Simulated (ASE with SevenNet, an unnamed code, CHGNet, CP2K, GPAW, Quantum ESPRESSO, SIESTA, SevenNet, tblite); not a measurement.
## Generalised stacking fault on (111) (glide set) of a GaP-AlP solid solution (72 atoms) in machine-learned potentials

Wanted: machine-learned potentials inputs and outputs for generalised stacking fault on (111) (glide set) of a GaP-AlP solid solution (72 atoms), checked against a plane-wave reference.

Method: the method is named at each step, in ASE with SevenNet.

### Step 1. The starting structure

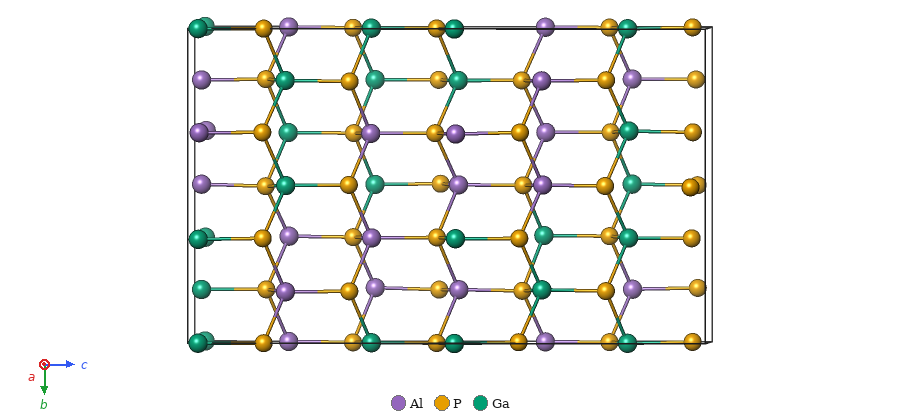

The cell as given, from the side, with the c axis across the page (aluminium purple, phosphorus orange, gallium teal). Bonds to atoms that aren't drawn are left out. Some periodic images of atoms are drawn too.

The cell holds 72 atoms: 18 Al, 36 P and 18 Ga. Cell: a = 6.683 Å, b = 11.576 Å, c = 19.136 Å, α = 90.0°, β = 86.7°, γ = 90.0°. Zinc-blende GaP lattice (a = 5.4569 Å, the value set for the mixture), cell with z along [111], 1 x 3 x 2 periods; the third cell vector is tilted by 0.167 of 1/2[11-2] and lengthened by 0.2 Å, so the cell holds one fault (glide set); displaced by a Gaussian of 0.01 Å; 18 of 36 Ga sites given to Al at random (lattice constant by Vegard's rule between GaP and AlP). Then every atom was moved at random, 0.02 Å r.m.s. a Cartesian component. The structure's axis is c.

The yardstick, on the same geometry:

| Property | Result |
| --- | --- |
| method | Kohn-Sham DFT, PBE, SSSP efficiency 1.3.0 pseudopotentials, plane waves (Quantum ESPRESSO 7.5); sssp-pbe-1.3.0-efficiency, cutoffs 60/480 Ry, Γ point |
| r.m.s. force component | 0.512 eV/Å |
| longest force | 3.087 eV/Å |
| pressure | 2.959 GPa |
| gap (highest filled to lowest empty level) | 0.4491 eV |
| time | 13 min on 4 MPI ranks of Arm Neoverse V1, shared host |
| CPU time | 50 min |

### Step 2. SevenNet l3i5 potential

Method: machine-learned interatomic potential SevenNet l3i5, trained on PBE(+U) plane-wave data.

Input file run.py:

```python
import numpy as np
from ase.io import read
import mlip  # loads the published weights by name

atoms = read("structure.xyz")
atoms.calc = mlip.calc("7net-l3i5")
energy = atoms.get_potential_energy()
forces = atoms.get_forces()
print(f"energy {energy:.6f} eV")
print("forces (eV/A)")
for i, (a, f) in enumerate(zip(atoms, forces)):
    print(f"{i:4d} {a.symbol:2s} {f[0]:10.5f} {f[1]:10.5f} {f[2]:10.5f}")
stress = -atoms.get_stress(voigt=False) * 160.21766
print("stress (GPa, compression positive)")
for row in stress:
    print(" ".join(f"{x:10.4f}" for x in row))
```

Input file structure.xyz:

```xyz
72
Lattice="6.68331 0.00000 0.00000 0.00000 11.57583 0.00000 1.11391 0.00000 19.10326" Properties=species:S:1:pos:R:3 pbc="T T T"
Al 3.35804 1.92946 0.38417
P 3.35373 1.89971 2.75507
Ga 5.57636 1.91985 3.54748
P 5.60989 1.95597 5.92316
Ga 0.02318 0.00116 0.38493
P 6.66192 0.00000 2.79882
Al 2.23249 11.56541 3.55072
P 2.26547 0.01968 5.91819
Ga 4.46668 0.00706 6.68022
P 4.47940 0.01771 9.08417
Al 3.30091 5.76662 0.38207
P 3.35521 5.83862 2.74266
Ga 5.53184 5.78896 3.56562
P 5.55359 5.76418 5.89183
Al 6.69214 3.83114 0.42428
P 6.67243 3.81817 2.74877
Ga 2.22107 3.87570 3.52799
P 2.20426 3.89828 5.94818
Al 4.43523 3.88276 6.65443
P 4.47912 3.87038 9.02553
Ga 1.12703 1.94208 6.68824
P 1.11199 1.94995 9.02763
Ga 3.35097 1.94659 9.83340
P 3.34501 1.94127 12.17260
Al 5.58703 1.93027 12.99270
P 5.52679 1.90654 15.36494
Ga 6.67959 0.00914 9.81965
P 6.69452 11.53566 12.18922
Al 2.19211 11.57490 12.99843
P 2.22646 0.00891 15.35959
Ga 4.45591 0.02500 16.11188
P 4.49221 11.54886 18.50877
Ga 3.34543 9.63908 0.38226
P 3.33823 9.63561 2.76883
Al 5.56305 9.69707 3.55760
P 5.56381 9.67855 5.90998
Ga 6.66793 7.75627 0.39295
P 6.69499 7.71541 2.76539
Al 2.22042 7.69075 3.56047
P 2.26342 7.72513 5.92660
Al 4.47719 7.72837 6.68748
P 4.44916 7.70707 9.09392
Ga 1.10567 5.79833 6.68194
P 1.11004 5.77194 9.10079
Al 3.32086 5.78699 9.84315
P 3.36230 5.79972 12.22609
Al 5.56506 5.76523 13.02861
P 5.53685 5.80076 15.32540
Al 6.68015 3.87570 9.86702
P 6.68480 3.81759 12.23793
Al 2.23205 3.86702 13.01639
P 2.20910 3.86031 15.39990
Ga 4.48669 3.79178 16.16308
P 4.49385 3.83403 18.51966
Al 1.09853 1.91869 16.15410
P 1.15354 1.93166 18.50495
[... 12 atom lines left out ...]
Ga 1.09046 5.78386 16.15085
P 7.76247 5.82125 18.55882
Al 1.11865 9.64961 16.16441
P 1.13361 9.60099 18.56780
```

Run with:

```bash
$ OMP_NUM_THREADS=1 python run.py > output.txt
```

What it wrote:

```text
energy -345.923584 eV
forces (eV/A)
   0 Al   -0.08546   -0.70183    1.33292
   1 P    -0.28402    0.24860   -0.33154
   2 Ga   -0.03696   -0.00479    0.24368
   3 P    -0.45252    0.01560   -0.16262
   4 Ga   -0.06624   -0.04526    1.36219
   5 P     0.45942    0.07050   -0.62988
   6 Al   -0.04550    0.05944    0.05998
   7 P    -0.39811   -0.40885   -0.15495
   8 Ga    0.14169    0.31694    0.37072
   9 P    -0.42746   -0.29399   -0.29352
  10 Al   -0.07422    0.70141    0.79506
  11 P    -0.37911   -0.45235   -0.38638
  12 Ga    0.55988   -0.07242   -0.32178
  13 P     0.03635    0.45962    0.21403
  14 Al   -0.06019    0.67896    0.84805
  15 P    -0.09305    0.42879   -0.07968
  16 Ga    0.21215   -0.06665    0.21866
  17 P     0.24906   -0.20602   -0.59370
  18 Al    0.05652   -0.36150    0.31337
  19 P    -0.14792    0.18278    0.04985
  20 Ga    0.09386   -0.07292    0.03476
  21 P     0.01842    0.10251    0.33692
  22 Ga   -0.03622    0.02422   -0.16481
  23 P    -0.04178   -0.08120    0.53941
[...]
64 Ga   -0.26141    0.67195    0.45346
  65 P    -0.26700    0.39576   -0.03696
  66 Ga   -0.18756    0.02644    0.02151
  67 P     0.11324   -0.68071   -0.61412
  68 Ga   -0.02941    0.11515    0.30109
  69 P     0.11987   -0.75148   -1.04403
  70 Al    0.01568   -0.21776    0.17644
  71 P     0.12278    1.74679   -2.37721
stress (GPa, compression positive)
    1.5608    -0.0647    -0.0004
   -0.0647     4.9400    -0.0466
   -0.0004    -0.0466     1.6189
```

Banners, paths, timers and routine set-up lines are dropped from the logs unmarked, and long logs keep their key lines alone; longer cuts are marked.

Numbers from this run, and their distance from the reference:

```yaml
r_m_s_force_component: 0.4549 eV/Å
r_m_s_difference_of_force_components: 141 meV/Å
longest_difference_of_force_vectors: 380.9 meV/Å
force_difference_over_r_m_s_force: 27.53 %
slope_of_forces_against_the_reference_s: 0.8568
correlation_of_force_components: 0.9643
pressure: 2.707 GPa
pressure_difference: -0.2527 GPa
```

Length of the force difference by element (eV/Å):

```
element  atoms  mean  most
     Al     18  0.19  0.29
     Ga     18  0.24  0.38
      P     36  0.25  0.36
```

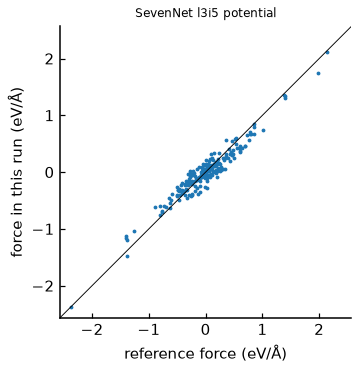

Force components against those of the reference; the line marks equality.

The surroundings of P72, which bears the longest force, nearest first, numbered as they follow in the input and with coordinates relative to it.

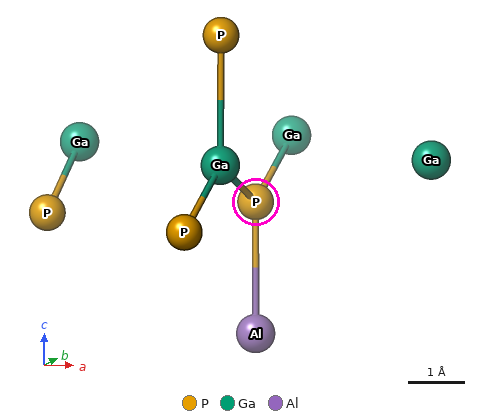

The atoms of the table, within 3.8 Å (arrows a, b, c point along x, y, z); some may hide others; the central atom is ringed.

```
atom      x      y      z  distance (Å)  bonds     Fx     Fy  Fz (eV/Å)
 P72   0.00   0.00   0.00          0.00      3   0.12   1.75      -2.38
Ga37  -0.04  -1.84   0.93          2.07      3  -0.04  -1.48       2.11
 Ga5   0.00   1.98   0.92          2.18      3  -0.07  -0.05       1.36
Al71  -0.01   0.05  -2.40          2.40      4   0.02  -0.22       0.18
Ga33   3.33   0.04   0.92          3.45      3  -0.11  -0.15       1.31
Ga33  -3.36   0.04   0.92          3.48      3  -0.11  -0.15       1.31
 P70  -0.05  -3.78  -0.01          3.78      3   0.12  -0.75      -1.04
 P38  -0.01  -1.89   3.30          3.80      4  -0.25   0.22      -0.07
 P68  -3.31  -1.87  -0.09          3.80      3   0.11  -0.68      -0.61
```

Atoms are counted from 1 here, from 0 in the log.

Forces lie 28 % from the reference's.

### Step 3. SevenNet 0 potential

Method: machine-learned interatomic potential SevenNet 0, trained on PBE(+U) plane-wave data.

run.py, as its differences from that of step 2:

```diff
@@ -5,3 +5,3 @@
 atoms = read("structure.xyz")
-atoms.calc = mlip.calc("7net-l3i5")
+atoms.calc = mlip.calc("7net-0")
 energy = atoms.get_potential_energy()
```

structure.xyz is that of step 2.

What it wrote:

```text
energy -346.473846 eV
forces (eV/A)
   0 Al   -0.06804   -0.86015    1.07561
   1 P    -0.25813    0.26787   -0.13141
   2 Ga   -0.05396   -0.00363    0.24316
   3 P    -0.45838    0.04953   -0.13696
   4 Ga   -0.05346   -0.27099    1.00314
   5 P     0.40839    0.06487   -0.48169
   6 Al   -0.02845   -0.03173    0.09112
   7 P    -0.44199   -0.28983   -0.12376
   8 Ga    0.14003    0.28978    0.31754
   9 P    -0.41645   -0.33979   -0.30209
  10 Al   -0.07217    0.80309    0.55963
  11 P    -0.36239   -0.45475   -0.25809
  12 Ga    0.51167   -0.01397   -0.31003
  13 P     0.07227    0.38199    0.24153
  14 Al   -0.06968    0.70531    0.53758
  15 P    -0.09632    0.42870    0.10940
  16 Ga    0.22856   -0.07969    0.18181
  17 P     0.26772   -0.25882   -0.57039
  18 Al    0.07962   -0.29621    0.28210
  19 P    -0.11166    0.15107    0.04166
  20 Ga    0.12275   -0.06538   -0.02470
  21 P     0.00886    0.02905    0.33174
  22 Ga   -0.03893    0.08883   -0.15950
  23 P    -0.02489   -0.11373    0.56845
[...]
64 Ga   -0.21632    0.69541    0.43526
  65 P    -0.20036    0.41113   -0.22414
  66 Ga   -0.18002    0.03532    0.29829
  67 P     0.15805   -0.79461   -0.68335
  68 Ga   -0.05600    0.10866    0.61869
  69 P     0.02327   -1.01285   -1.24093
  70 Al    0.03359   -0.15876    0.44520
  71 P     0.09775    1.88294   -2.28471
stress (GPa, compression positive)
    1.5573    -0.0923     0.0112
   -0.0923     5.1170    -0.0122
    0.0112    -0.0122     1.9902
```

Numbers from this run, and their distance from the reference:

| Quantity | Value |
| --- | --- |
| r.m.s. force component | 0.444 eV/Å |
| r.m.s. difference of force components | 150.2 meV/Å |
| longest difference of force vectors | 411.6 meV/Å |
| force difference over r.m.s. force | 29.33 % |
| slope of forces against the reference's | 0.8329 |
| correlation of force components | 0.9606 |
| pressure | 2.888 GPa |
| pressure difference | -0.0711 GPa |

Against the first run (28 %), the force difference from the reference is 29 %.

### Step 4. Side by side

Differences are against the plane-wave reference, forces as r.m.s. over components; share is that over the reference's r.m.s. force, slope the least-squares factor from reference forces to these. Total energies of different programs have different zeros and aren't compared.

```
                    run  Δ force, r.m.s. (meV/Å)  share (%)  slope  Δ pressure (GPa)  cores  CPU time  memory (GiB)
              reference                        -          -      -                 -      4    50 min           5.5
SevenNet l3i5 potential                      141       27.5  0.857            -0.253      1         -             -
   SevenNet 0 potential                      150       29.3  0.833           -0.0711      1         -             -
```

CPU time is summed over cores on a shared host, where runs went side by side, so it is rough. Memory under MPI is the largest rank's times the ranks.

### Step 5. Results

```yaml
nearest_in_forces: SevenNet l3i5 potential, 28 %
```

Machine-learned potentials differ by 28 % (SevenNet l3i5 potential) to 29 % (SevenNet 0 potential); they were trained on other programs' data. Among those trained on PBE data the slope goes as low as 0.83, which softening far from their training structures can give, though the reference's k-sampling is untested too. The reference's pressure holds the uncorrected Pulay stress of its 60 Ry basis, so small pressure differences, and their order, may be the reference's own error. Machine-learned potentials mimic data converged in k, so the reference's own k-point error enters their differences. The reference's stress is far from hydrostatic: its diagonal is -2.8, 10.0, 1.7 GPa, compression counted positive. The host structure and its lattice constant were typed by rule, without a check against the phase diagram. The reference's pressure of 3.0 GPa belongs to a cell and atoms that aren't relaxed at this level. The electronic-structure runs sample only Γ, in a cell whose shortest periodic width is 7 Å.

[Also dropped from logs without a mark: logging warnings of Python, and SIESTA's first energy breakdown and zero terms.]

[Logs are printed without paths, hosts, clocks, repeated set-up lines and the standing remarks that a program may print on its own settings, such as how far it seeks lower states.]

[Hosts, paths, dates, database ids (printed as entryN), source tags and the programs' standing remarks are cut or masked in the printed files.]
